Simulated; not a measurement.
# Electronic density of states of glassy 62SiO₂-36CaO-2P₂O₅ (mol %)

Glassy 62SiO₂-36CaO-2P₂O₅ (mol %). The cell has 123 atoms. It was melted and quenched with a classical force field, then relaxed with the functional used here. Calculated with the revPBE functional (a plane-wave cutoff of 420 eV and the Γ point alone). The curves show what each element contributes.

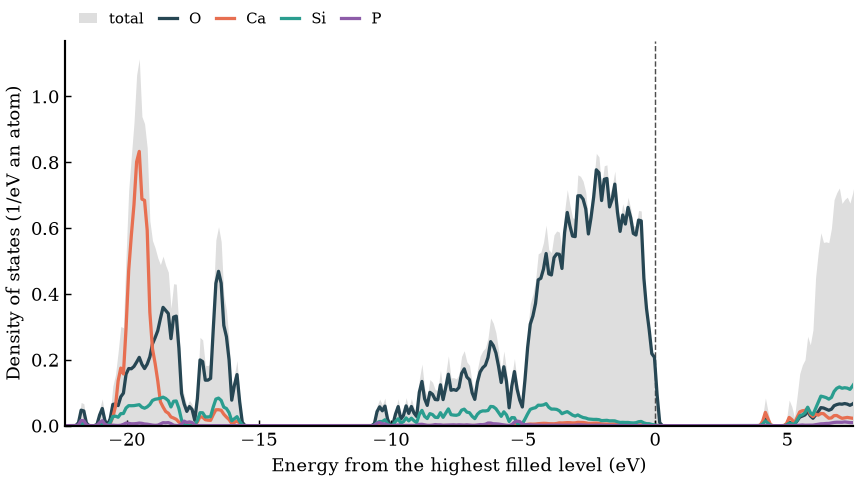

The gap between the highest filled and the lowest empty level is 4.2 eV. Only the Γ point was run; other k-points may narrow this a little. The uppermost 1.5 eV of filled states are almost all O p. Above the gap the curves fall short of the total, since atomic orbitals describe the empty states only in part. The lone peak at 4.2 eV is a single level: the Γ point catches only the bottom of that band, and more k-points would fill the empty stretch above it. Gaps from revPBE are as a rule too small. This cell is one sample of the disorder; single levels at the edges of the gap, and with them its width, differ from sample to sample.

Cost of the run (SCF and DOS, revPBE, Ca16Si28P2O77, 123 atoms, k-mesh 1×1×1, cutoff 420 eV): 22 s of wall time on 4 threads of Intel Xeon 6975P-C (Granite Rapids), shared host.
